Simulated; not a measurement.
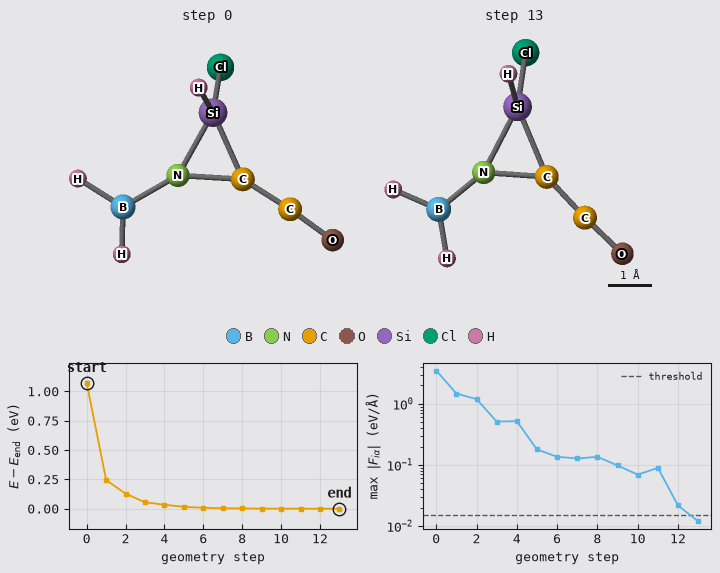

First and last geometry of a relaxation of C₂H₃BClNOSi, with the history of the run. Style: ball-and-stick. Shown face on.

The run was meant to prepare an end point of a later path (torsion) calculation, from a guessed geometry; whether the relaxed structure still is that end point isn't judged here.

The calculation used an electronic-structure code, RKS r2SCAN/STO-3G. Settings: no spin polarisation; force threshold 0.015 eV/Å; at most 40 steps.

> Did the run converge, and what did it change?

It converged. The largest move after the best rigid fit is that of the O atom, 0.52 Å. Largest moves by element: O 0.52 Å, H 0.45 Å, Cl 0.37 Å, C 0.36 Å, B 0.21 Å, Si 0.15 Å. Some distances before and after: B–N 1.504 → 1.388 Å, B–H 1.260 → 1.172 Å, C–Si 1.722 → 1.786 Å, B–H 1.123 → 1.172 Å. Bond angles that change, for instance: Cl–Si–H 124.8° → 109.8°, N–C–C 151.3° → 136.8°, C–C–Si 145.0° → 159.4°. Over 13 geometry steps the energy falls by 1.071 eV. Largest force component: 3.5 eV/Å at the start, 0.012 eV/Å at the end.

```
step  E − E(0), eV  largest force component, eV/Å
   0        0.0000                         3.5077
   1       -0.8270                         1.4736
   2       -0.9429                         1.1932
   3       -1.0165                         0.5126
   4       -1.0373                         0.5204
   5       -1.0554                         0.1792
   6       -1.0632                         0.1359
   7       -1.0677                         0.1276
   8       -1.0687                         0.1357
   9       -1.0702                         0.0981
  10       -1.0706                         0.0693
  11       -1.0710                         0.0896
  12       -1.0714                         0.0217
  13       -1.0715                         0.0120
```

Limits of the set-up: STO-3G is a minimal basis, so the numbers are rough.

Time and hardware: the r2SCAN/STO-3G relaxation behind this (10 atoms in its input) took 58 s of wall time on one thread of Intel Xeon Platinum 8488C (Sapphire Rapids), with a peak memory of 0.25 GiB. Command: `dft run input.yaml --threads 1 --pin off --max-ram 2048MiB --backend cpu --events-out ev --progress --plain --runs-dir out`. The host was shared, so the time is rough. The program was a development build.
